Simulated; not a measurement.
# CH6O4Si (SMILES CO[Si](O)(O)O): what the fields show

Input file:

```
crystal:
  periodic: [false, false, false]
  atoms:
    - {symbol: C, position_ang: [-1.527274, 2.105430, -1.848105]}
    - {symbol: O, position_ang: [-0.390038, 1.464436, -2.363449]}
    - {symbol: O, position_ang: [-0.711790, -1.307674, -2.417876]}
    - {symbol: O, position_ang: [0.071491, -0.032820, -0.246072]}
    - {symbol: O, position_ang: [1.668820, -0.157810, -2.532606]}
    - {symbol: Si, position_ang: [0.159296, -0.011213, -1.890640]}
    - {symbol: H, position_ang: [-1.581264, 2.019902, -0.749533]}
    - {symbol: H, position_ang: [-2.454347, 1.683326, -2.274749]}
    - {symbol: H, position_ang: [-1.484446, 3.172619, -2.114476]}
    - {symbol: H, position_ang: [-0.490527, -1.619106, -3.300282]}
    - {symbol: H, position_ang: [0.019726, -0.904503, 0.155705]}
    - {symbol: H, position_ang: [2.157098, 0.666568, -2.615443]}
basis:
  gaussian: {orbitals: def2-SVPD}
hamiltonian: {xc: {name: PBE0}}
output: {forces: true, orbitals: {seedname: orbitals}}
```

Command:

```sh
dft run input.yaml --threads 2 --pin off --max-ram 5220MiB --events-out events.jsonl --progress --plain --runs-dir runs
```

Geometry: PBE0-D4/def2-SVP.

Computed with an electronic-structure code, isolated molecule in a Gaussian basis; Kohn-Sham density functional theory, functional PBE0.

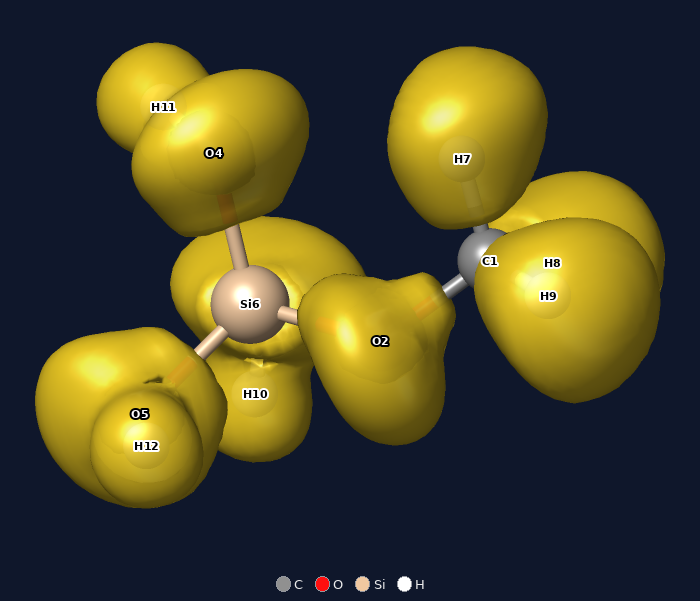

Figure 1. Isosurface of the electron localisation function at 0.75 (yellow), seen at a tilt. Only the valence region is drawn (cores and ρ < 0.01 e/Å³ removed).

Describe the localisation domains.

Answer. The ELF exceeds this value in three regions around hydrogen nuclei, one region on O in which the atom's valence shell and bonds are merged and three joined regions spread over several atoms (H, O), in which their bonds and any lone pairs are merged. Profiles from the grid: C–O (1.40 Å): the ELF peaks at about 0.90 between the atoms, as expected for a polar covalent bond. Si–O (1.64 Å): the ELF peaks at about 0.90 between the atoms (a shared but strongly polarised pair).

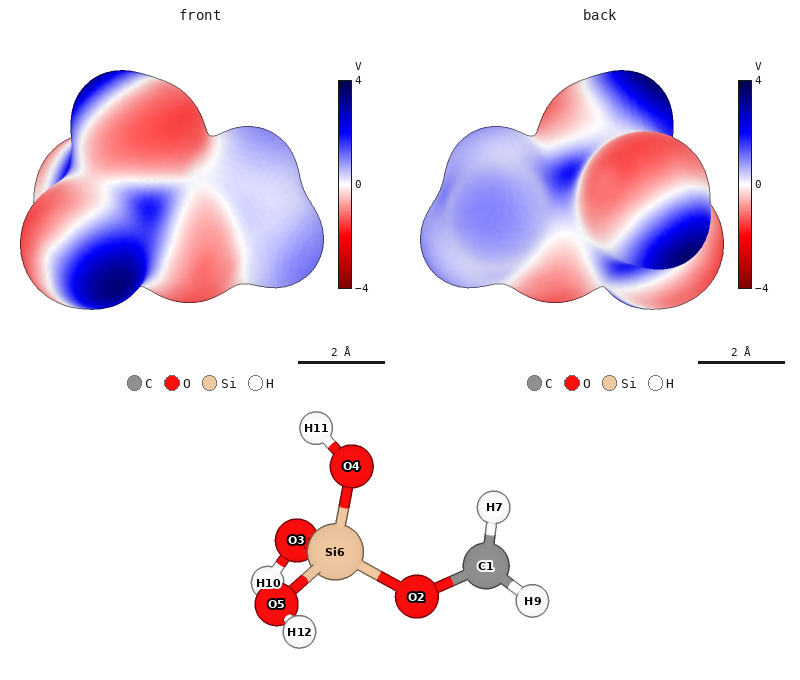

Figure 2. The molecular electrostatic potential painted on the density surface at 0.004 e/bohr³, seen from the front and from behind; red is negative and blue positive. The bare structure is drawn below in the same view.

Which sites attract a positive test charge, and which a negative one?

Answer. A positive charge is drawn to the negative regions and a negative charge to the positive ones. The most negative region (about −1.5 V) lies over O3, O4 and O5, the most positive (about +3.5 V) over H10, H11 and H12.

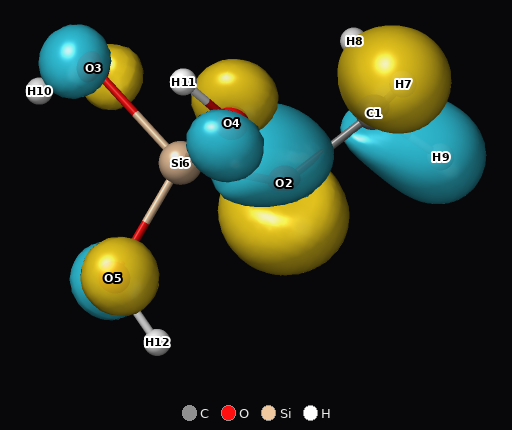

Figure 3. The HOMO−1 at ±0.15 Å⁻³ᐟ² (yellow and cyan are the two phases), seen at a tilt.

What is the character of this orbital?

Answer. By Hirshfeld shares it lies mainly on O2 (about 40 %), C1 (about 15 %), O4 (about 10 %), H7 (about 5 %), O5 (about 5 %) and H9 (about 5 %). Its energy is −8.98 eV.

Timing: the run behind this (12 atoms in its input) took 5.7 s (wall time) on 2 threads of Arm Neoverse V2. The host was shared with other jobs. The program was a development build.
